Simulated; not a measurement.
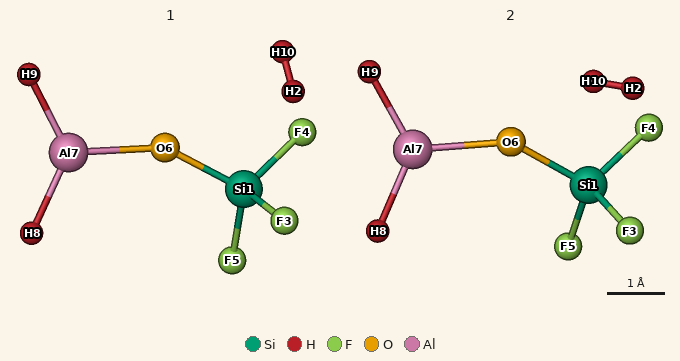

Two geometries of AlSiH4OF3, drawn at one scale. One is the start of a relaxation, the other its converged end. A ball-and-stick model, seen from a free direction.

Method: RKS B3LYP-D4/cc-pVDZ. (no spin polarisation; force threshold 0.03 eV/Å; at most 50 steps)

### Which geometry has the lower energy?

Structure 1 is the relaxed one. The run was meant to prepare an end point of a later path (reaction) calculation, from a guessed geometry; whether the relaxed structure still is that end point isn't judged here. The atom that moves furthest after the best rigid fit is H10 (0.83 Å). By element the largest moves are H 0.83 Å, O 0.36 Å, F 0.28 Å, Si 0.21 Å, Al 0.11 Å. Among the contacts that change: H2–H10 0.718 → 0.762 Å, Si1–O6 1.654 → 1.621 Å, Al7–H9 1.586 → 1.576 Å, O6–Al7 1.753 → 1.749 Å. Among the angles between lasting bonds that change: Si1–O6–Al7 143.6° → 150.0°, F5–Si1–O6 109.6° → 111.8°. Among other motions, groups turn about O6–Al7 by about 25°. Over 18 accepted moves (25 points after the start) the energy falls by 0.174 eV. The largest force component goes from 1.6 to 0.02 eV/Å. The line search rejected the trial steps at points 4, 7, 10, 14, 18, 21, 23 of the run, counted from 0. The forces were under the threshold at step 11 (counted from 0), but the run went on from there.

Limits of the set-up: the start holds two separate molecules, 2.2 Å apart at their closest, whose relative position is a soft coordinate.

The B3LYP-D4/cc-pVDZ relaxation behind this (10 atoms in its input) took 53 s of wall time on 4 threads of Arm Neoverse V1, with a peak memory of 0.28 GiB. Command: `dft run input.yaml --threads 4 --pin off --max-ram 5120MiB --backend cpu --events-out ev --progress --plain --runs-dir out`. The host was shared with other jobs. The program was a development build.
